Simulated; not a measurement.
## Electronic structure of B₂FH₄OSi (SMILES B[SiH]OBF) (doublet) in real space

The calculation's input:

```
crystal:
  periodic: [false, false, false]
  atoms:
    - symbol: B
      position_ang: [-1.514953, 0.532523, -0.998858]
    - symbol: B
      position_ang: [1.644363, -0.888402, 0.783935]
    - symbol: F
      position_ang: [0.637656, -1.256256, 1.568867]
    - symbol: O
      position_ang: [1.415324, -0.607863, -0.517788]
    - symbol: Si
      position_ang: [0.119838, -0.295400, -1.531908]
    - symbol: H
      position_ang: [-2.341151, 0.718357, -1.855758]
    - symbol: H
      position_ang: [-1.694051, 0.851573, 0.146587]
    - symbol: H
      position_ang: [0.557960, -0.738938, -2.877246]
    - symbol: H
      position_ang: [2.753840, -0.819933, 1.241616]
basis:
  gaussian:
    orbitals: def2-TZVPD
magnetization:
  spin_polarized: true
  initial_magnetization: 1
output: {forces: true, orbitals: {seedname: orbitals}}
hamiltonian:
  xc: pbe0
```

Run with:

```sh
dft run input.yaml --threads 2 --pin off --max-ram 4350MiB --events-out events.jsonl --progress --plain --runs-dir runs
```

Geometry: B3LYP-D3(BJ)/def2-SVP.

Method: isolated molecule in a Gaussian basis; Kohn-Sham density functional theory, functional PBE0.

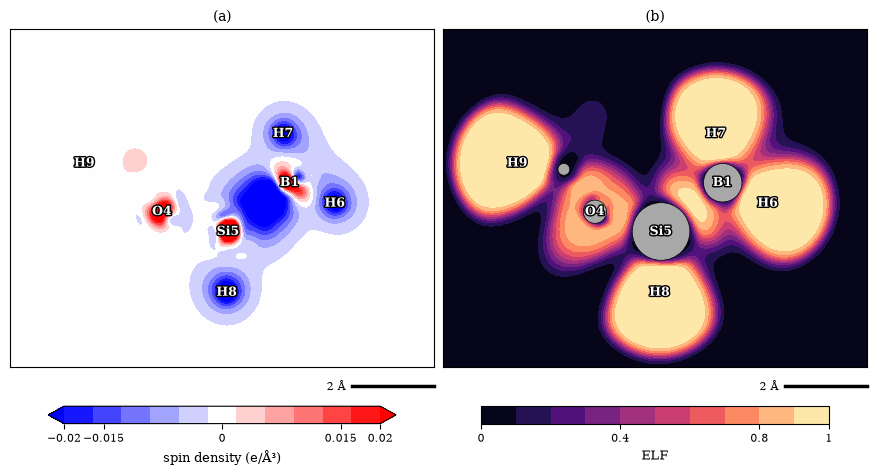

Figure 1. (a) spin density (α minus β); (b) electron localisation function on the plane of atoms B1, Si5 and O4. Grey discs cover the atomic cores in the ELF map.

Q: What does the map show?

A:
- The plane passes through B, O, Si and H nuclei.
- Si–O (1.67 Å): the ELF peaks at about 0.85 between the atoms: a shared but strongly polarised pair.
- Si–B (1.91 Å): the ELF peaks at about 0.95 between the atoms, as expected for localised, covalent bonding.
- B–H (1.20 Å): the ELF climbs to about 1 towards the hydrogen, as it does in any bond to H: an ordinary covalent bond to hydrogen.
- Si–H (1.48 Å): the ELF climbs to about 1 towards the hydrogen.
- The ELF also peaks beside O4, away from the bonds: non-bonding electrons, paired or unpaired.
- The unpaired spin (1 electron) lies mostly on Si5 (about 0.6) and B1 (about 0.3), in electrons by Hirshfeld's partition.

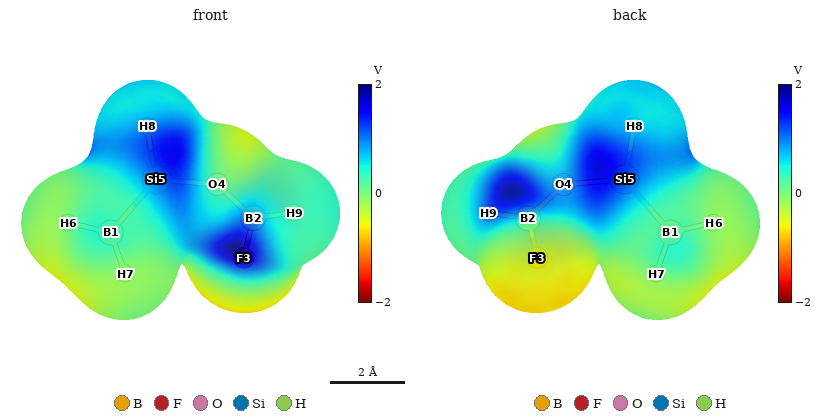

Figure 2. The molecular electrostatic potential painted on the density surface at 0.002 e/bohr³, seen from the front and from behind; the colour scale runs from red (negative) to blue (positive).

Q: Which sites attract a positive test charge, and which a negative one?

A: A positive charge is drawn to the negative regions and a negative charge to the positive ones. The most negative region (about −0.7 V, or −16 kcal/mol for a unit charge) lies over F3, the most positive (about +1.8 V, or +42 kcal/mol for a unit charge) over B2.

Q: How polar is the molecule by this calculation?

A: Its dipole moment is 1.59 D.

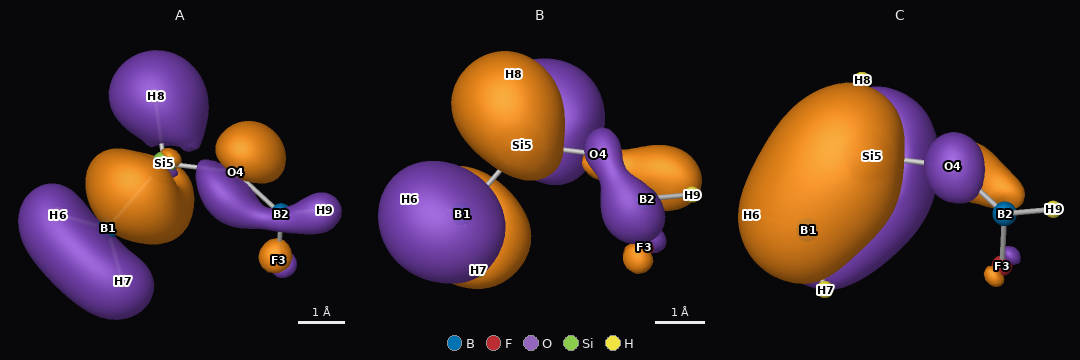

Figure 3. Three frontier orbitals at ±0.08 Å⁻³ᐟ² (orange and purple are the two phases), in no order.

Q: Which picture is the HOMO−1, the HOMO and the LUMO? All are α orbitals.

A: A is the HOMO−1 (α) (−8.98 eV). It lies mainly on B1 (about 30 %), Si5 (about 30 %), O4 (about 10 %), H8 (about 10 %), H6 (about 5 %) and H7 (about 5 %). C is the HOMO (α) (−6.34 eV). It lies mainly on Si5 (about 50 %) and B1 (about 35 %); π-bonding across Si5–B1. B is the LUMO (α) (−1.31 eV). It lies mainly on Si5 (about 35 %), B1 (about 35 %) and B2 (about 5 %); π-antibonding (π*) across Si5–B1.

Q: What is the gap between the highest occupied and lowest empty α orbitals?

A: 5.03 eV between the orbital energies.

Cost: the run behind this (9 atoms in its input) took 11 s (wall time) on 2 threads of Arm Neoverse V2. The host was shared with other jobs. The program was a development build.
